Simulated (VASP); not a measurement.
# Mg (Magnesium): structure and properties in VASP, part 2 of 4

Aim: relax Mg (Magnesium) with PBE + D3(BJ), compute its properties on that cell and hold them against experiment. The start is a cell from a database of measured crystal structures.

VASP 6.6.1; PBE with D3(BJ); plane waves and PAW (Mg).

So far. Step 3 (Second relaxation): It ends with forces that vanish by symmetry and a pressure of -0.01 GPa. The volume moved by under 0.01 %: the run met its threshold at the first step. Step 4 (Density, ELF and potential (PBE + D3(BJ))): In this run the pressure is -0.01 GPa, small enough to go on.

**5. Bands along the symmetry lines (PBE + D3(BJ))**

Levels along the symmetry lines show where the bands peak and cross; KPOINTS_OPT computes them in the converged potential.

INCAR reads:

```
SYSTEM = Mg
PREC = Accurate
ENCUT = 400
EDIFF = 1E-06
NELM = 100
ISMEAR = 1
SIGMA = 0.2
LREAL = .FALSE.
ALGO = Normal
GGA = PE
IVDW = 12
NBANDS = 14
LORBIT = 11
LWAVE = .FALSE.
LCHARG = .FALSE.
KPAR = 2
```

POSCAR reads:

```
Mg
1.0
    3.1073943345      0.0000000000      0.0000000000
   -1.5536971672      2.6910824333      0.0000000000
    0.0000000000      0.0000000000      5.1960078303
Mg
2
Direct
    0.3333333333      0.6666666667      0.2500000000
    0.6666666667      0.3333333333      0.7500000000
```

KPOINTS reads:

```
Automatic mesh
0
Gamma
10 10 5
0 0 0
```

KPOINTS_OPT reads:

```
Line mode
16
Line-mode
Reciprocal
  0.00000000   0.00000000   0.00000000 GAMMA
  0.50000000   0.00000000   0.00000000 M

  0.50000000   0.00000000   0.00000000 M
  0.33333333   0.33333333   0.00000000 K

  0.33333333   0.33333333   0.00000000 K
  0.00000000   0.00000000   0.00000000 GAMMA

  0.00000000   0.00000000   0.00000000 GAMMA
  0.00000000   0.00000000   0.50000000 A

  0.00000000   0.00000000   0.50000000 A
  0.50000000   0.00000000   0.50000000 L

  0.50000000   0.00000000   0.50000000 L
  0.33333333   0.33333333   0.50000000 H

  0.33333333   0.33333333   0.50000000 H
  0.00000000   0.00000000   0.50000000 A

  0.50000000   0.00000000   0.50000000 L
  0.50000000   0.00000000   0.00000000 M

  0.33333333   0.33333333   0.00000000 K
  0.33333333   0.33333333   0.50000000 H
```

The projector-augmented-wave data sets are Mg (PBE family, release 64).

Command:

```sh
$ mpirun -np 2 vasp_std
```

The program printed:

```text
[... set-up lines as in an earlier step ...]
 entering main loop
       N       E                     dE             d eps       ncg     rms          rms(c)
DAV:   1     0.948131765655E+00    0.94813E+00   -0.10809E+03  1176   0.168E+02
DAV:   2    -0.294676995376E+01   -0.38949E+01   -0.37699E+01  1530   0.287E+01
DAV:   3    -0.300604813181E+01   -0.59278E-01   -0.58916E-01  1542   0.242E+00
DAV:   4    -0.300621390507E+01   -0.16577E-03   -0.16577E-03  1398   0.146E-01
DAV:   5    -0.300621516127E+01   -0.12562E-05   -0.12562E-05  1532   0.128E-02    0.944E-01
DAV:   6    -0.299977103754E+01    0.64441E-02   -0.46016E-04  1314   0.103E-01    0.604E-01
DAV:   7    -0.299243531898E+01    0.73357E-02   -0.17004E-03  1332   0.179E-01    0.323E-02
DAV:   8    -0.299244377248E+01   -0.84535E-05   -0.17318E-05  1576   0.155E-02    0.722E-03
DAV:   9    -0.299244286726E+01    0.90522E-06   -0.10887E-06  1422   0.339E-03
   1 F= -.35915809E+01 E0= -.35911779E+01  d E =-.120878E-02
 Start KPOINTS_OPT (optional k-point list driver)
k-point batch [1-42\144]
       N       E                     dE             ncg
DAV:   1     0.278935817631E+03   -0.45669E+04     1176
DAV:   2     0.117591299608E+03   -0.16134E+03     1486
DAV:   3     0.115250749201E+03   -0.23406E+01     1558
DAV:   4     0.115243924700E+03   -0.68245E-02     1478
DAV:   5     0.115243867975E+03   -0.56725E-04     1594
DAV:   6     0.115243867370E+03   -0.60492E-06     1392
[...]
k-point batch [127-144\144]
       N       E                     dE             ncg
DAV:   1     0.279441288901E+04   -0.24644E+04      504
DAV:   2     0.272837416595E+04   -0.66039E+02      614
DAV:   3     0.272714551647E+04   -0.12286E+01      618
DAV:   4     0.272714143828E+04   -0.40782E-02      642
DAV:   5     0.272714140727E+04   -0.31008E-04      618
DAV:   6     0.272714140686E+04   -0.41629E-06      554
```

Wall time 6.6 s (2 MPI ranks of Intel Xeon 6975P-C (Granite Rapids), shared host); peak memory 0.3 GiB.

Parts of OUTCAR (step 5):

```text
   k-points           NKPTS =     42   k-points in BZ     NKDIM =     42   number of bands    NBANDS=     14

   NELECT =       4.0000    total number of electrons

 E-fermi :   2.9820

 k-point     1 :       0.0000    0.0000    0.0000
  band No.  band energies     occupation
      1      -4.2445      2.00000
      2       0.9976      2.00000
      3       1.4140      2.00000
      4      14.5134      0.00000
      5      14.5134      0.00000
      6      14.8125      0.00000
      7      14.8125      0.00000
      8      14.8314      0.00000
    ...

 Edisp (eV)   -0.59914

  Total      -0.00220    -0.00220    -0.00365    -0.00000    -0.00000     0.00000
  in kB      -0.08128    -0.08128    -0.13462    -0.00000    -0.00000     0.00000
  external pressure =       -0.10 kB  Pullay stress =        0.00 kB

 POSITION                                       TOTAL-FORCE (eV/Angst)
 -----------------------------------------------------------------------------------
     -0.00000      1.79405      1.29900         0.000000      0.000000      0.000000
      1.55370      0.89703      3.89701        -0.000000     -0.000000      0.000000
 -----------------------------------------------------------------------------------
    total drift:                                0.000000     -0.000000      0.000000

  FREE ENERGIE OF THE ION-ELECTRON SYSTEM (eV)
  ---------------------------------------------------
  free  energy   TOTEN  =        -3.5915808616 eV

  energy  without entropy=       -3.5903720849  energy(sigma->0) =       -3.59117794

[... 11 parts as in an earlier step ...]

[... 5 further parts left out ...]
```

This step gave:

| Quantity | Value |
| --- | --- |
| bands | 14 |
| pressure | -0.009906 GPa |

Electronic bands along the path, in eV, zero at the Fermi level; # counts the bands kept:

```
    point     #1     #2     #3     #4     #5     #6
        Γ  -7.23  -1.98  -1.57  11.53  11.53  11.83
        M  -2.22  -2.12   2.65   2.93   3.19   3.67
        K  -0.65  -0.52  -0.52   4.20   4.20   4.23
        Γ  -7.23  -1.98  -1.57  11.53  11.53  11.83
        A  -5.84  -5.84   4.69   4.69  12.25  12.25
        L  -1.18  -1.18  -0.43  -0.43   8.12   8.12
        H   0.21   0.21   0.63   0.63   1.76   1.76
        A  -5.84  -5.84   4.69   4.69  12.25  12.25
jump to L  -1.18  -1.18  -0.43  -0.43   8.12   8.12
        M  -2.22  -2.12   2.65   2.93   3.19   3.67
jump to K  -0.65  -0.52  -0.52   4.20   4.20   4.23
        H   0.21   0.21   0.63   0.63   1.76   1.76
```

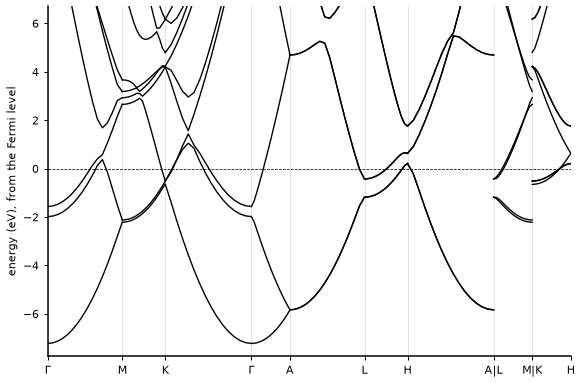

Electronic bands along the path.

There is no gap at this level.

Of the bands kept, 4 cross the Fermi level on this path.

**6. Total and projected DOS (PBE + D3(BJ))**

A density of states needs more k-points than a total energy; ISMEAR = -5 takes tetrahedra, and LORBIT projects the states on the PAW spheres. The mesh is finer than in the run before.

Changes to INCAR since step 5:

```diff
@@ -5,3 +5,3 @@
 NELM = 100
-ISMEAR = 1
+ISMEAR = -5
 SIGMA = 0.2
@@ -16 +16,2 @@
 KPAR = 2
+NEDOS = 2001
```

POSCAR is that of step 5.

KPOINTS reads:

```
Automatic mesh
0
Gamma
15 15 8
0 0 0
```

Command:

```sh
$ mpirun -np 2 vasp_std
```

The program printed:

```text
[... set-up lines as in an earlier step ...]
 entering main loop
       N       E                     dE             d eps       ncg     rms          rms(c)
DAV:   1     0.929881266772E+00    0.92988E+00   -0.11086E+03  3788   0.167E+02
DAV:   2    -0.294565649495E+01   -0.38755E+01   -0.37962E+01  4874   0.289E+01
DAV:   3    -0.300490339141E+01   -0.59247E-01   -0.58973E-01  4900   0.247E+00
DAV:   4    -0.300506714237E+01   -0.16375E-03   -0.16360E-03  4466   0.149E-01
DAV:   5    -0.300506842706E+01   -0.12847E-05   -0.12815E-05  4942   0.132E-02    0.967E-01
DAV:   6    -0.299854238382E+01    0.65260E-02   -0.47508E-04  4284   0.105E-01    0.618E-01
DAV:   7    -0.299111832453E+01    0.74241E-02   -0.17708E-03  4128   0.182E-01    0.333E-02
DAV:   8    -0.299113710373E+01   -0.18779E-04   -0.17651E-05  5180   0.156E-02    0.748E-03
DAV:   9    -0.299114205632E+01   -0.49526E-05   -0.11534E-06  4410   0.349E-03    0.599E-04
DAV:  10    -0.299114194090E+01    0.11542E-06   -0.90964E-09  2592   0.332E-04
   1 F= -.35902799E+01 E0= -.35902799E+01  d E =0.000000E+00
 -----------------------------------------------------------------------------
|                                                                             |
|           W    W    AA    RRRRR   N    N  II  N    N   GGGG   !!!           |
|           W    W   A  A   R    R  NN   N  II  NN   N  G    G  !!!           |
|           W    W  A    A  R    R  N N  N  II  N N  N  G       !!!           |
|           W WW W  AAAAAA  RRRRR   N  N N  II  N  N N  G  GGG   !            |
|           WW  WW  A    A  R   R   N   NN  II  N   NN  G    G                |
|           W    W  A    A  R    R  N    N  II  N    N   GGGG   !!!           |
|                                                                             |
|     Tetrahedron method does not include variations of the Fermi             |
|     occupations, so forces and stress will be inaccurate. We suggest        |
|     using a different smearing scheme ISMEAR = 1 or 2 for metals in         |
|     relaxations.                                                            |
|                                                                             |
 -----------------------------------------------------------------------------
```

Wall time 7.4 s (2 MPI ranks); peak memory 0.34 GiB.

From OUTCAR (step 6):

```text
   k-points           NKPTS =    135   k-points in BZ     NKDIM =    135   number of bands    NBANDS=     14

   NELECT =       4.0000    total number of electrons

 E-fermi :   2.9274

 k-point     1 :       0.0000    0.0000    0.0000
  band No.  band energies     occupation
      1      -4.2447      2.00000
      2       0.9987      2.00000
      3       1.4122      2.00000
      4      14.5121      0.00000
      5      14.5121      0.00000
      6      14.8126      0.00000
      7      14.8126      0.00000
      8      14.8313      0.00000
    ...

 Edisp (eV)   -0.59914

  Total       0.13700     0.13700    -0.46589     0.00000     0.00000     0.00000
  in kB       5.05168     5.05168   -17.17913     0.00000     0.00000     0.00000
  external pressure =       -2.36 kB  Pullay stress =        0.00 kB

 POSITION                                       TOTAL-FORCE (eV/Angst)
 -----------------------------------------------------------------------------------
     -0.00000      1.79405      1.29900        -0.000000     -0.000000      0.000000
      1.55370      0.89703      3.89701         0.000000      0.000000      0.000000
 -----------------------------------------------------------------------------------
    total drift:                                0.000000     -0.000000      0.000000

  FREE ENERGIE OF THE ION-ELECTRON SYSTEM (eV)
  ---------------------------------------------------
  free  energy   TOTEN  =        -3.5902799353 eV

  energy  without entropy=       -3.5902799353  energy(sigma->0) =       -3.59027994

[... 7 parts as in an earlier step ...]

[... 9 further parts left out ...]
```

With tetrahedra the forces and stress of a metal are not exact derivatives of the energy.

Numbers from this step:

| Item | Value |
| --- | --- |
| SCF cycles | 10 |
| irreducible k-points | 135 |
| free energy (TOTEN) | -3.590 eV |
| Fermi energy | 2.927 eV |
| pressure | -0.2359 GPa |
| DOS at the Fermi level | 0.6603 states/eV/cell |

The density of states has structure finer than the step of the table below, so its rows give means over 1 eV, whole bins alone (the curve runs from -9.16 to 7.91 eV). Peaks (eV: height): total 0.9: 1.16, 2.7: 1.12, 3.7: 1.26, 7.5: 1.31; Mg p -1.2: 0.0979, 0.9: 0.103, 2.7: 0.104, 3.7: 0.13; Mg s 0.7: 0.0851, 2.5: 0.0773, 3.6: 0.0842, 6.6: 0.0887.

States under -9.2 eV and over 7.9 eV are left out. Density of states against energy, zero at the Fermi level; means over each step; values in states/eV/cell:

```
energy (eV)   total     Mg p    Mg s     Mg d
         -8       0        0       0        0
         -7  0.0998   7.3e-4  0.0178        0
         -6   0.316  0.00636  0.0520        0
         -5   0.443   0.0157  0.0654   6.9e-4
         -4   0.545   0.0275  0.0710  0.00159
         -3   0.646   0.0429  0.0707  0.00324
         -2   0.745   0.0645  0.0601  0.00524
         -1   0.842   0.0851  0.0526  0.00888
          0   0.702   0.0637  0.0524   0.0132
          1    1.02   0.0898  0.0710   0.0272
          2   0.917   0.0855  0.0576   0.0298
          3   0.995   0.0945  0.0689   0.0362
          4    1.10    0.111  0.0652   0.0488
          5    1.06    0.105  0.0531   0.0588
          6    1.11    0.103  0.0740   0.0673
          7    1.22    0.125  0.0859   0.0762
```

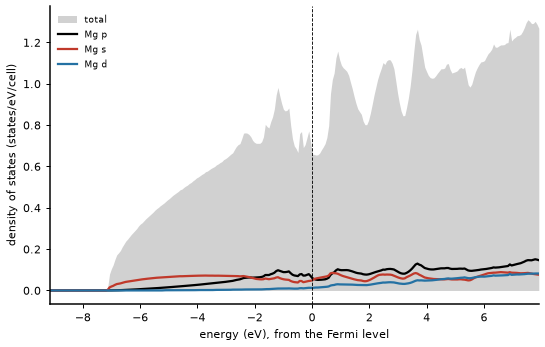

Density of states against energy.

The finer mesh and the other smearing move the Fermi level by -0.05 eV from the 10×10×5 run, one measure of the sampling error in the zero of the bands above.

**7. Volume scan with PBE + D3(BJ)**

An equation of state needs energies on both sides of the minimum, all on one mesh and cutoff.

INCAR reads:

```
SYSTEM = Mg
PREC = Accurate
ENCUT = 400
EDIFF = 1E-06
NELM = 100
ISMEAR = 1
SIGMA = 0.2
LREAL = .FALSE.
ALGO = Normal
GGA = PE
IVDW = 12
NBANDS = 8
LORBIT = 11
LWAVE = .FALSE.
LCHARG = .FALSE.
KPAR = 2
ISIF = 2
```

POSCAR reads:

```
Mg
1.0
    3.0439603244      0.0000000000      0.0000000000
   -1.5219801621      2.6361469691      0.0000000000
    0.0000000000      0.0000000000      5.0899370913
Mg
2
Direct
    0.3333333333      0.6666666667      0.2500000000
    0.6666666667      0.3333333333      0.7500000000
```

KPOINTS reads:

```
Automatic mesh
0
Gamma
10 10 5
0 0 0
```

Command:

```sh
$ mpirun -np 2 vasp_std
```

The program printed:

```text
[... set-up lines as in an earlier step ...]
 entering main loop
       N       E                     dE             d eps       ncg     rms          rms(c)
DAV:   1    -0.111175214722E+01   -0.11118E+01   -0.11096E+03   672   0.287E+02
DAV:   2    -0.293889622495E+01   -0.18271E+01   -0.17974E+01   928   0.190E+01
DAV:   3    -0.294722190532E+01   -0.83257E-02   -0.83232E-02   880   0.166E+00
DAV:   4    -0.294724894485E+01   -0.27040E-04   -0.27040E-04   968   0.800E-02
DAV:   5    -0.294724906188E+01   -0.11703E-06   -0.11644E-06   888   0.367E-03    0.938E-01
DAV:   6    -0.293990093594E+01    0.73481E-02   -0.37224E-04   848   0.159E-01    0.599E-01
DAV:   7    -0.293229962900E+01    0.76013E-02   -0.13290E-03   704   0.269E-01    0.312E-02
DAV:   8    -0.293229930816E+01    0.32084E-06   -0.14244E-05  1096   0.234E-02    0.673E-03
DAV:   9    -0.293229838509E+01    0.92307E-06   -0.10542E-06   744   0.554E-03
   1 F= -.35700082E+01 E0= -.35699656E+01  d E =-.127663E-03
```

Run time: 2 s. Hardware: 2 MPI ranks; peak memory 0.27 GiB; 3.1 s of CPU time.

Parts of OUTCAR (step 7):

```text
   ENCUT  =  400.0 eV  29.40 Ry    5.42 a.u.   4.96  4.96  8.30*2*pi/ulx,y,z

   NELECT =       4.0000    total number of electrons

 E-fermi :   3.3363

 k-point     1 :       0.0000    0.0000    0.0000
  band No.  band energies     occupation
      1      -4.1764      2.00000
      2       1.2297      2.00000
      3       1.7590      2.00000
      4      15.2424      0.00000
      5      15.2424      0.00000
      6      15.5418      0.00000
      7      15.6734      0.00000
      8      15.6734      0.00000

 Edisp (eV)   -0.63771

  Total       0.73999     0.73999     0.66390     0.00000     0.00000     0.00000
  in kB      29.02773    29.02773    26.04325     0.00000     0.00000     0.00000
  external pressure =       28.03 kB  Pullay stress =        0.00 kB

 POSITION                                       TOTAL-FORCE (eV/Angst)
 -----------------------------------------------------------------------------------
     -0.00000      1.75743      1.27248        -0.000000      0.000000      0.000000
      1.52198      0.87872      3.81745         0.000000      0.000000      0.000000
 -----------------------------------------------------------------------------------
    total drift:                               -0.000000      0.000000     -0.000000

  FREE ENERGIE OF THE ION-ELECTRON SYSTEM (eV)
  ---------------------------------------------------
  free  energy   TOTEN  =        -3.5700081788 eV

  energy  without entropy=       -3.5698805154  energy(sigma->0) =       -3.56996562

[... 5 parts as in an earlier step ...]

[... 11 further parts left out ...]
```

The scan keeps the cell's shape and the fractional positions fixed.

This step gave:

| Item | Value |
| --- | --- |
| SCF cycles | 9 |
| bands | 8 |
| irreducible k-points | 42 |
| free energy (TOTEN) | -3.570 eV |
| Fermi energy | 3.336 eV |
| pressure | 2.803 GPa |

The pressure here is 2.80 GPa.

**8. Volume scan with PBE + D3(BJ) (run 2)**

INCAR is that of step 7.

POSCAR reads:

```
Mg
1.0
    3.0653973710      0.0000000000      0.0000000000
   -1.5326986854      2.6547119960      0.0000000000
    0.0000000000      0.0000000000      5.1257828998
Mg
2
Direct
    0.3333333333      0.6666666667      0.2500000000
    0.6666666667      0.3333333333      0.7500000000
```

KPOINTS is that of step 7.

Command:

```sh
$ mpirun -np 2 vasp_std
```

The program printed:

```text
[... set-up lines as in an earlier step ...]
 entering main loop
       N       E                     dE             d eps       ncg     rms          rms(c)
DAV:   1    -0.939557171633E+00   -0.93956E+00   -0.11094E+03   680   0.289E+02
DAV:   2    -0.296140804797E+01   -0.20219E+01   -0.19725E+01   936   0.200E+01
DAV:   3    -0.297253174451E+01   -0.11124E-01   -0.11105E-01   896   0.192E+00
DAV:   4    -0.297255384728E+01   -0.22103E-04   -0.22103E-04   984   0.739E-02
DAV:   5    -0.297255390083E+01   -0.53545E-07   -0.53734E-07   856   0.266E-03    0.940E-01
DAV:   6    -0.296556290813E+01    0.69910E-02   -0.40826E-04   808   0.166E-01    0.601E-01
DAV:   7    -0.295808284598E+01    0.74801E-02   -0.14910E-03   720   0.283E-01    0.316E-02
DAV:   8    -0.295808571321E+01   -0.28672E-05   -0.13923E-05  1048   0.232E-02    0.683E-03
DAV:   9    -0.295808475092E+01    0.96229E-06   -0.10591E-06   704   0.552E-03
   1 F= -.35823611E+01 E0= -.35822041E+01  d E =-.470855E-03
```

The job ended after 2.2 s (2 MPI ranks; peak memory 0.26 GiB).

From OUTCAR (step 8):

```text
   ENCUT  =  400.0 eV  29.40 Ry    5.42 a.u.   5.00  5.00  8.36*2*pi/ulx,y,z

   NELECT =       4.0000    total number of electrons

 E-fermi :   3.2134

 k-point     1 :       0.0000    0.0000    0.0000
  band No.  band energies     occupation
      1      -4.2006      2.00000
      2       1.1488      2.00000
      3       1.6396      2.00000
      4      14.9914      0.00000
      5      14.9914      0.00000
      6      15.2969      0.00000
      7      15.3771      0.00000
      8      15.3771      0.00000

 Edisp (eV)   -0.62428

  Total       0.47690     0.47690     0.42853     0.00000     0.00000     0.00000
  in kB      18.31785    18.31785    16.45977     0.00000     0.00000     0.00000
  external pressure =       17.70 kB  Pullay stress =        0.00 kB

 POSITION                                       TOTAL-FORCE (eV/Angst)
 -----------------------------------------------------------------------------------
     -0.00000      1.76981      1.28145        -0.000000     -0.000000      0.000000
      1.53270      0.88490      3.84434         0.000000      0.000000      0.000000
 -----------------------------------------------------------------------------------
    total drift:                               -0.000000      0.000000     -0.000000

  FREE ENERGIE OF THE ION-ELECTRON SYSTEM (eV)
  ---------------------------------------------------
  free  energy   TOTEN  =        -3.5823611005 eV

  energy  without entropy=       -3.5818902452  energy(sigma->0) =       -3.58220415

[... 4 parts as in an earlier step ...]

[... 12 further parts left out ...]
```

Numbers from this step:

```
free energy (TOTEN)     : -3.582 eV
energy at zero smearing : -3.582 eV
Fermi energy            : 3.213 eV
pressure                : 1.770 GPa
```

The pressure falls from 2.80 to 1.77 GPa.

The run ends at a pressure of 1.77 GPa.

(Part 2 of 4 ends here.)

[Lines on the potential files, build, host, timing and source positions are cut from VASP's logs without a mark.]

[Logs are printed without paths, hosts, clocks, repeated set-up lines and the standing remarks that a program may print on its own settings, such as how far it seeks lower states.]

[Hosts, paths, dates, database ids (printed as entryN), source tags and the programs' standing remarks are cut or masked in the printed files.]

[A measured line is paired with the nearest computed mode of its activity, which favours agreement.]

[In band tables of VASP the shares of atoms and orbitals are scaled to a sum of 1 inside the atoms' spheres.]
